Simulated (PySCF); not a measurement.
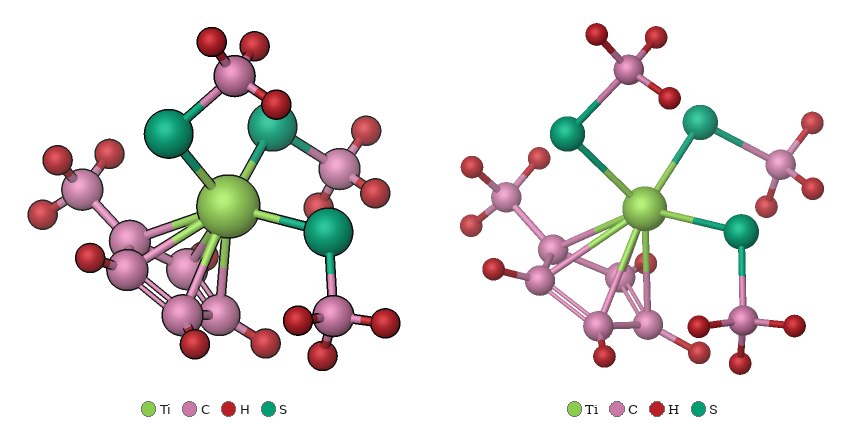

Simulated data, not a measurement (program: PySCF).

The same structure drawn twice, from different directions.

Charge 0, singlet.

> What is the molecular formula?

C9H16S3Ti, 29 atoms: 9 carbon, 16 hydrogen, 3 sulfur and 1 titanium.

> Count the bonded pairs by element.

16 C–H, 6 C–C, 5 C–Ti, 3 C–S, 3 S–Ti.

> Which point group does it belong to?

C1.

> Give a SMILES string for it.

C[S][Ti+]1234([S]C)([S]C)<-[cH]5[cH]->1[cH]->2[c-]->3(C)[cH]->45

Time and hardware: the PBE0-D3(BJ)/def2-SVP geometry optimisation behind this took 12 min of wall time on 2 threads of AMD EPYC 9R45. Shared host.
